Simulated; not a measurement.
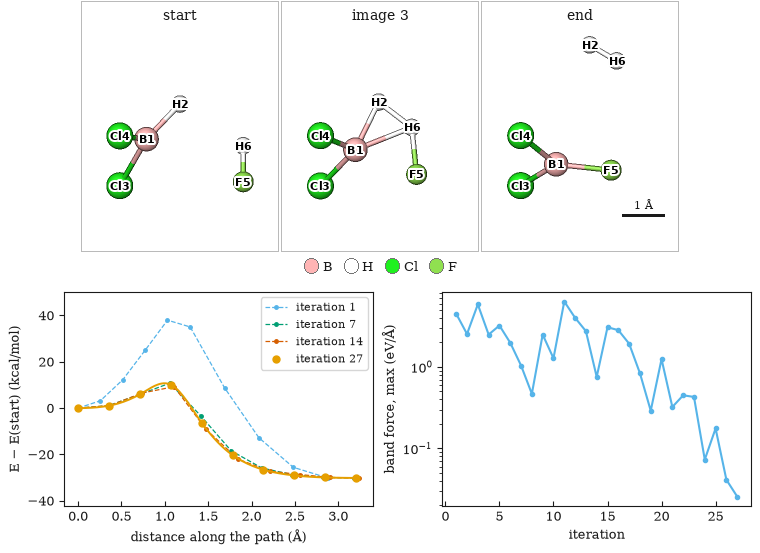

A search for the minimum-energy path of BH2Cl2F by the nudged elastic band. Images are numbered from 0 (start) to 9 (end). The plot follows the band through its iterations. Style: ball-and-stick. Shown from a free direction.

Theory: RKS PBE/def2-SVP. Set-up: 8 movable images; no climbing image; force threshold 0.03 eV/Å; iteration limit 60; starting path through a guess of the saddle point.

Q: How did the profile develop, and is the result final?

A: The run is converged, with reservations. The band converged in 27 iterations. The largest component of the band force went from 4.5 to 0.026 eV/Å. No image climbed, so unless symmetry puts the highest image on the saddle point, the true maximum along this path can be higher. The first iteration put the highest image at 38.0 kcal/mol. The energy climbs by 10.1 kcal/mol to image 3 and then falls by 40.3 kcal/mol, so the end point sits at −30.1 kcal/mol.

The run took 4.4 min on 1 thread of Intel(R) Xeon(R) Platinum 8488C (Sapphire Rapids), with other jobs on the host, peak memory 0.15 GiB.
